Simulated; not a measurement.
# Into the barrier: Pd/BeO/Ru

The density of states of Pd/BeO/Ru, layer by layer along the current (PBE). Dotted lines bound the barrier, the dashed one is the Fermi level; the scale's end colour stands for higher values too. The parts are Pd fcc (111), BeO wurtzite (0001) and Ru hcp (0001). To fit on one net, parts of the stack are strained in the plane by up to 2.8 %. The stack stands between vacuum, so its outermost layers are free surfaces. The barrier is polar; its O face lies on the left electrode.

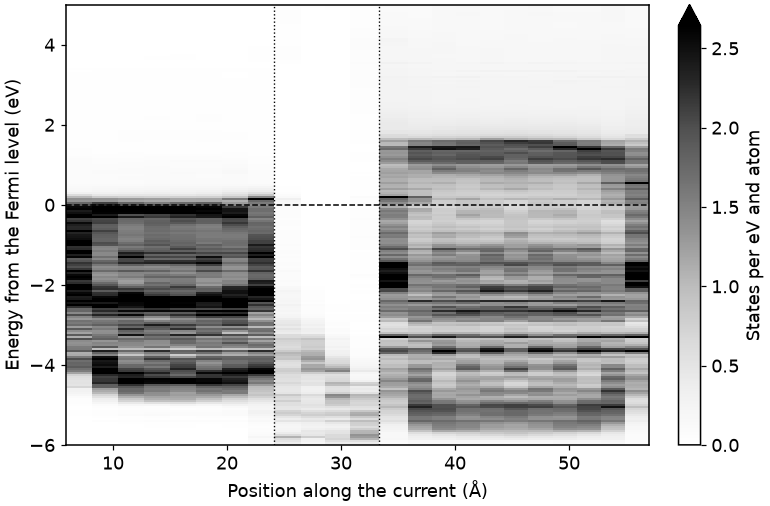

Within 0.15 eV of the Fermi level the layers inside the left electrode have about 2.1 states per eV and atom and those inside the right one 0.68 to 1.1; the barrier's first layer has 0.11 (Be/O), its last one 0.051 (Be/O), and those between them 0.0016 to 0.0065. States of a metal reach a little way into an insulator beside it; here few of them are left in the middle.

Values given without a source come from calculations.

Measured cost: 2.2 min on 4 threads of Intel Xeon Platinum 8375C at 2.90GHz (Ice Lake), shared host (SCF, transmission and DOS, PBE, Be4Pd8Ru11O4, 27 atoms, k-mesh 12×12×1, cutoff 420 eV).
